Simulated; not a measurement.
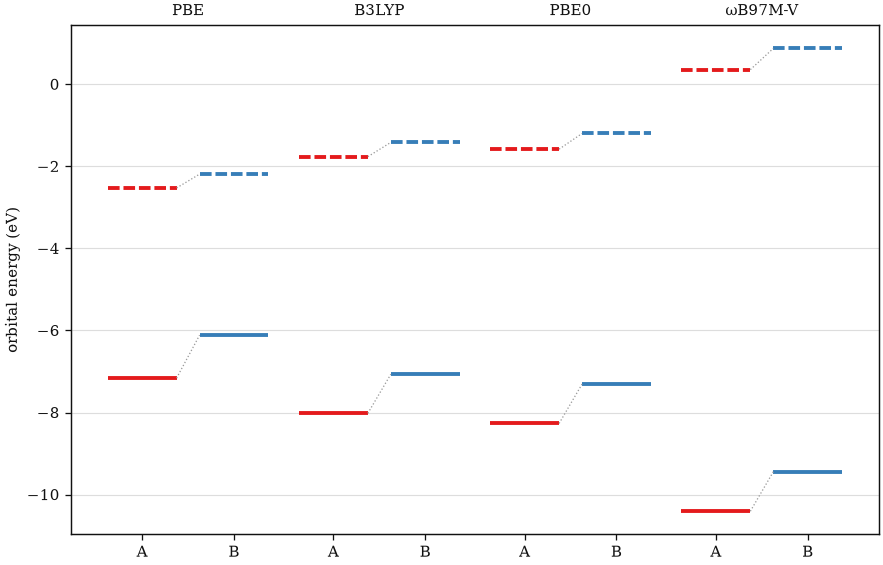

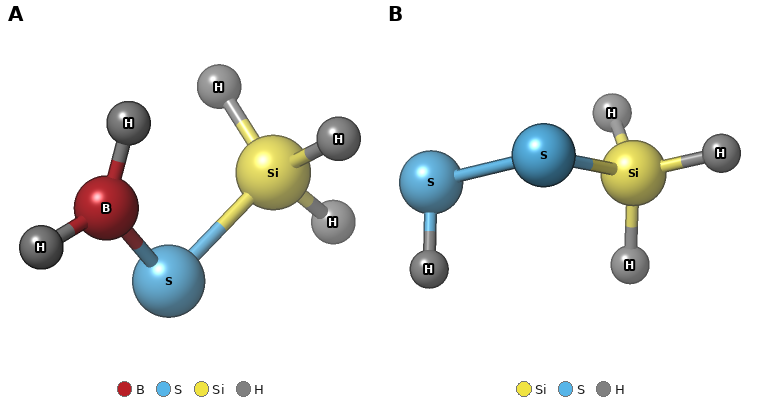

One change: A, BSiH₅S (SMILES BS[SiH3]), becomes B, SiH₄S₂ (SMILES [SiH3]SS). BH₂ on S is replaced by SH. HOMO (solid) and LUMO (dashed) computed in def2-TZVPP at PBE0-D4/def2-TZVP geometries, both minima by their frequencies, gas phase. Empty levels above zero depend strongly on the basis.

What does the change do to HOMO and LUMO?

PBE: the HOMO rises by 1.05 eV, the LUMO rises by 0.34 eV, and the separation goes from 4.63 to 3.93 eV. B3LYP: the HOMO rises by 0.95 eV, the LUMO rises by 0.35 eV, and the separation goes from 6.26 to 5.65 eV. PBE0: the HOMO rises by 0.96 eV, the LUMO rises by 0.38 eV, and the separation goes from 6.69 to 6.11 eV. ωB97M-V: the HOMO rises by 0.96 eV, the LUMO rises by 0.52 eV, and the separation goes from 10.76 to 10.32 eV.

Do the functionals agree on the effect?

They agree on the direction for both levels; the HOMO shift lies between 0.95 and 1.05 eV and the LUMO shift between 0.34 and 0.52 eV, while the separations themselves differ by up to 6.4 eV between functionals.
